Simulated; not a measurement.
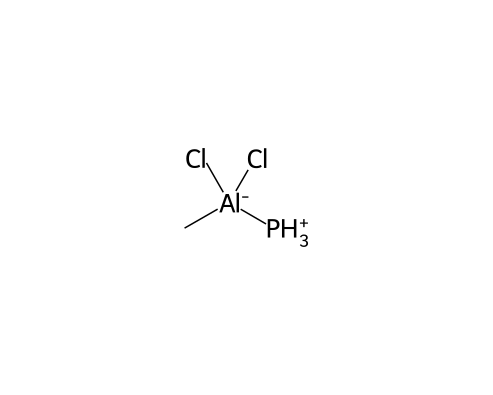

Simulated data, not a measurement (program: the program).

A structural formula.

**Write the SMILES.**

[CH3][Al-]([PH3+])([Cl])[Cl]

**What is the molecular formula?**

CH6AlCl2P.

Cost: the run behind this (11 atoms in its input) needed 26 s of wall time on 4 threads of Arm Neoverse V2. The host was shared with other jobs. The program was a development build.
